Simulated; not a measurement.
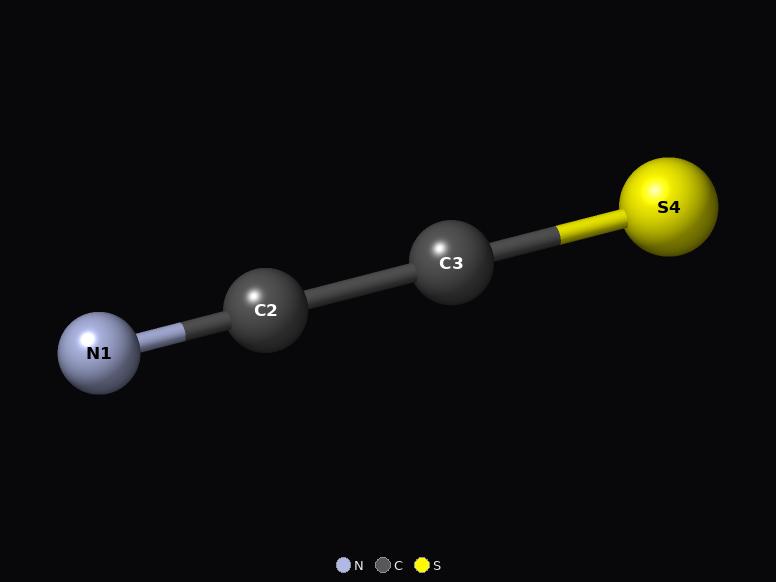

The atoms are numbered. The species is neutral and a spin doublet. The computed structure is the end point of a PBE-D4/def2-SVP optimisation. No frequency run is at hand to confirm it as a minimum.

Which atoms are bonded, and how long are the bonds?

```tsv
bond	length (Å)
N1–C2	1.200
C2–C3	1.338
C3–S4	1.565
```

Time and hardware: the calculation behind this (4 atoms in its input) took 64 s (wall time) on 2 threads of Arm Neoverse V2. The host was shared, and the program was a development build.
